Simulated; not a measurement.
# Bands of antimonene bilayer along high-symmetry lines in an electric field

Antimonene bilayer; a = 4.193 Å in the plane. Calculated with the PBE functional (a plane-wave cutoff of 420 eV and 12 × 12 × 1 k-points). The field stands at right angles to the layer. Each panel has its zero at its own valence-band top.

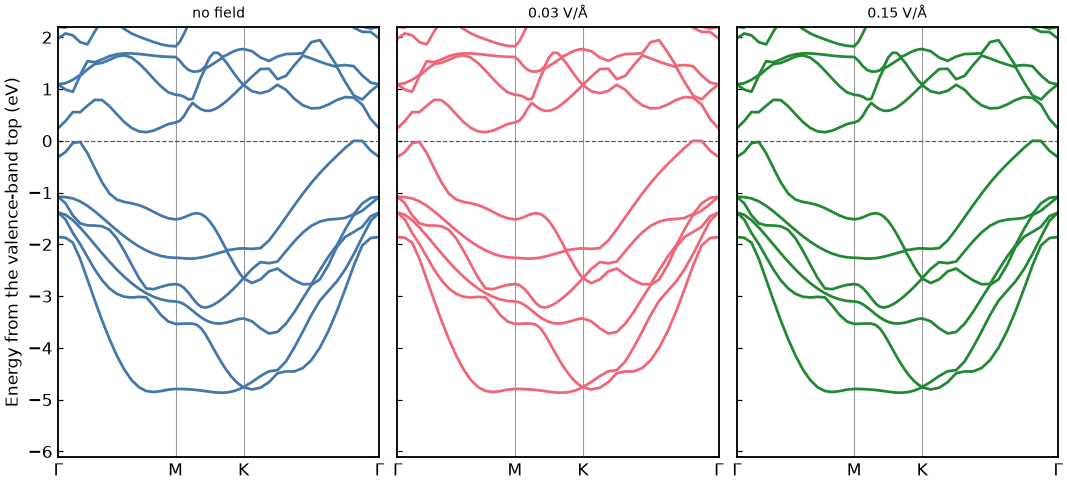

| field | gap on the path (eV) | smallest vertical gap (eV) | valence top | conduction bottom |
| --- | --- | --- | --- | --- |
| no field | 0.17 | 0.55 | between Γ and K (about 19 % of the way from Γ) | between M and Γ (about 25 % of the way from M) |
| 0.03 V/Å | 0.17 | 0.55 | between Γ and K (about 19 % of the way from Γ) | between M and Γ (about 25 % of the way from M) |
| 0.15 V/Å | 0.17 | 0.55 | between Γ and K (about 19 % of the way from Γ) | between M and Γ (about 25 % of the way from M) |

The gap on this path changes by less than 0.01 eV. Spin–orbit coupling is left out.

Run times and hardware (PBE-D3(BJ), Sb, 4 atoms, k-mesh 12×12×1, cutoff 420 eV), all on 4 threads of Arm Neoverse V1, shared host:

| run | runs | wall time |
| --- | --- | --- |
| SCF, bands and DOS | 1 | 22 s |
| SCF and bands | 2 | 14 to 15 s each |
